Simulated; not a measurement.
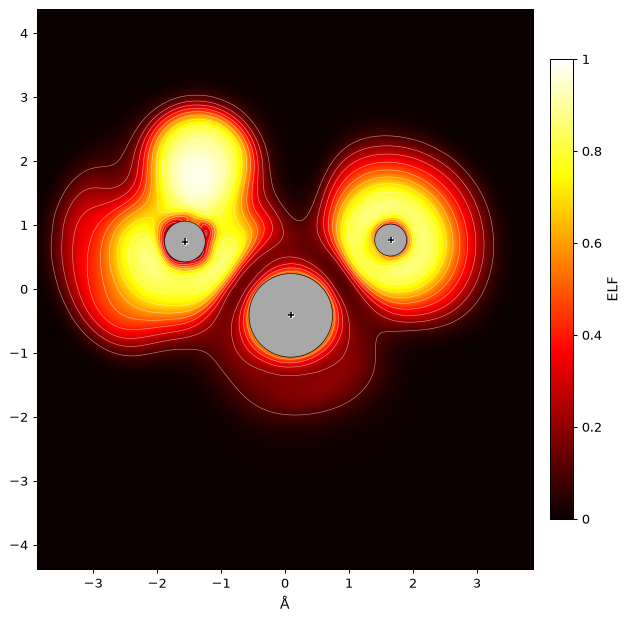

The electron localisation function on a plane through atoms (crosses mark nuclei in the plane; grey discs cover the cores).

The calculation used isolated molecule in a Gaussian basis; Kohn-Sham density functional theory, functional PBE0.

Candidates:
A. Cl₃H₂NSi (SMILES N[Si](Cl)(Cl)Cl)
B. CH₃F₄OTa (SMILES C[O][Ta]([F])([F])([F])[F])
C. FH₆N₃Sn (SMILES [NH2][Sn]([NH2])([NH2])[F])

Q: Which system is this?

A: Candidate C: FH₆N₃Sn on the plane of atoms F1, Sn5 and N4, which holds F, N and Sn. Sn–F (1.96 Å): the ELF peaks at about 0.80 in the valence shell of F, 0.5 Å from its nucleus, and drops to about 0.10 between the two atoms. Sn–N (2.02 Å): the ELF peaks at about 0.85 in the valence shell of N, 0.6 Å from its nucleus, and drops to about 0.15 between the two atoms.

Timing: 3 timed runs behind this (inputs of 7 to 11 atoms) took 5.4 to 11 s of wall time each, on 2 threads of various AMD EPYC and Arm Neoverse processors. The hosts were shared, so the times are rough. The program was a development build.
